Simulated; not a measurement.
CH₇NOSi (SMILES C[SiH](N)O)

Input file:

```
crystal:
  periodic: [false, false, false]
  atoms:
    - {symbol: C, position_ang: [-1.129357, 0.882075, 0.235123]}
    - {symbol: Si, position_ang: [-0.008304, -0.600087, 0.125299]}
    - {symbol: N, position_ang: [1.601708, -0.007406, 0.165712]}
    - {symbol: O, position_ang: [-0.240466, -1.494569, -1.240768]}
    - {symbol: H, position_ang: [-2.172922, 0.574634, 0.135633]}
    - {symbol: H, position_ang: [-1.021884, 1.388960, 1.198161]}
    - {symbol: H, position_ang: [-0.913668, 1.605538, -0.555943]}
    - {symbol: H, position_ang: [-0.328770, -1.576934, 1.198985]}
    - {symbol: H, position_ang: [2.389796, -0.626447, 0.263007]}
    - {symbol: H, position_ang: [1.800778, 0.901782, 0.548262]}
    - {symbol: H, position_ang: [0.088389, -1.104547, -2.052771]}
basis:
  gaussian: {orbitals: def2-TZVPP}
hamiltonian: {xc: pbe0, dispersion: d4}
output: {orbitals: {seedname: orbitals}}
```

Command:

```sh
dft run in.yaml --threads 2 --pin off --events-out ev --progress --plain --max-ram 32768MiB --backend cpu
```

Geometry: PBE0-D4/def2-TZVP.

All numbers below come from RKS PBE0-D4/def2-TZVPP.

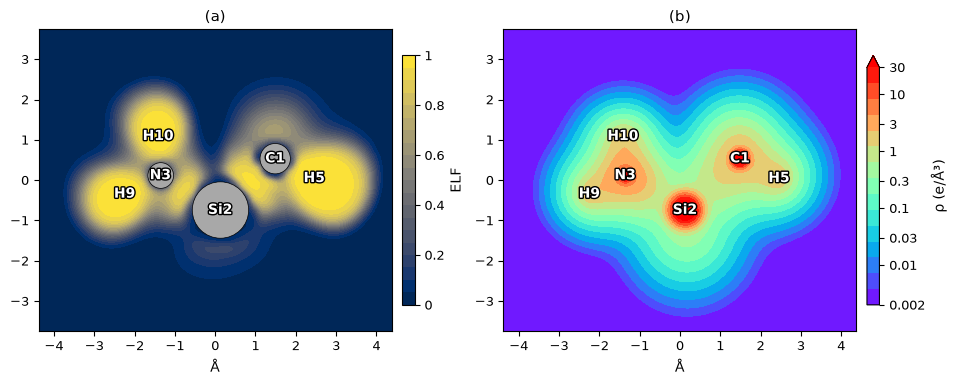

Figure 1. (a) ELF; (b) total electron density on the plane of atoms Si2, C1 and H5. Grey discs cover the atomic cores in the ELF map.

**Interpret the plot.**

The plane passes through C, Si, N and H nuclei.
Si–N (1.72 Å): ρ is about 1.1 e/Å³ halfway; the ELF peaks at about 0.90 between the atoms, as expected for a polar covalent bond.
C–Si (1.86 Å): ρ is about 1 e/Å³ halfway; the ELF peaks at about 0.95 between the atoms; a shared electron pair.
N–H (1.01 Å): ρ is about 2.9 e/Å³ halfway; the ELF climbs to about 1 towards the hydrogen, as it does in any bond to H (a covalent bond by its length).
C–H (1.09 Å): ρ is about 2 e/Å³ halfway; the ELF climbs to about 1 towards the hydrogen: an ordinary covalent bond to hydrogen.

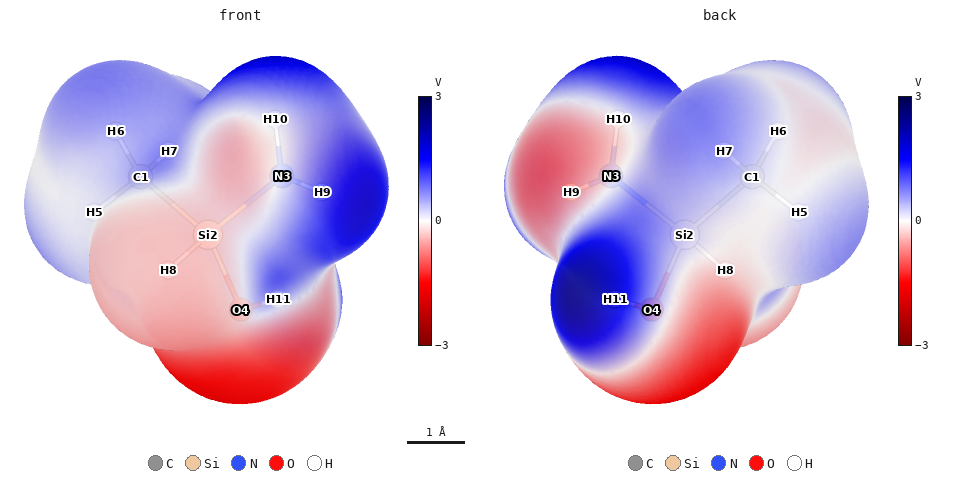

Figure 2. The molecular electrostatic potential painted on the density surface at 0.002 e/bohr³, seen from the front and from behind; red is negative and blue positive.

**Where is the surface potential most negative and most positive?**

The most negative region (about −1.6 V) lies over O4, the most positive (about +2.3 V) over H11. O4 is a likely acceptor of a hydrogen bond.

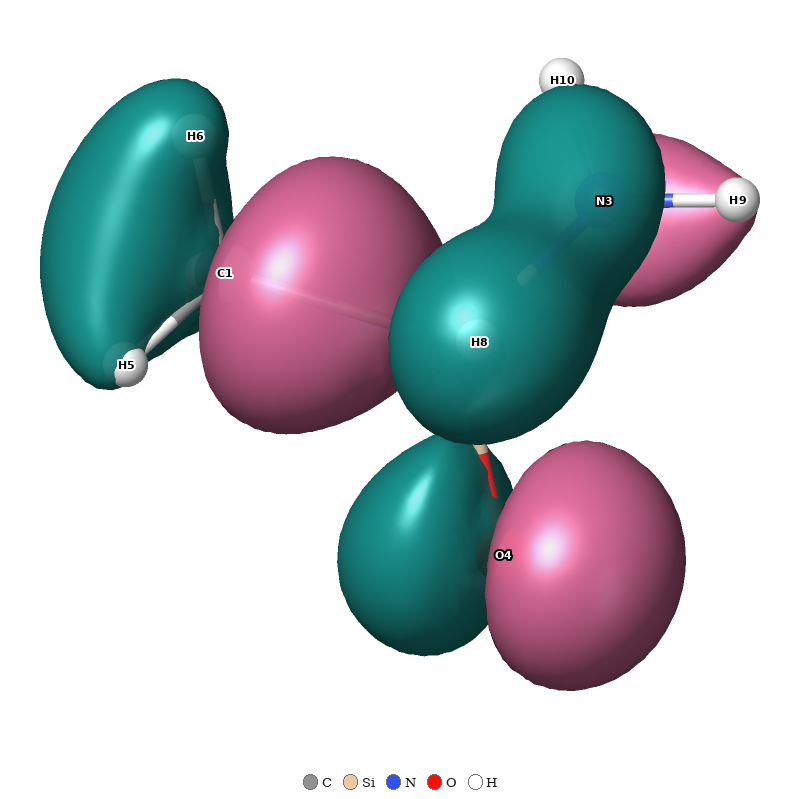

Figure 3. The HOMO−1 at ±0.1 Å⁻³ᐟ² (teal and pink are the two phases), seen across its widest extent.

**Where does this orbital lie, and at what energy?**

It lies mainly on O4 (about 30 %), C1 (about 25 %), Si2 (about 20 %) and N3 (about 10 %). Its energy is −8.41 eV.

A run of the PBE0-D4/def2-TZVPP single point behind this (11 atoms in its input) needed 3.5 s of wall time on 2 threads (processor not recorded). The program was a development build.
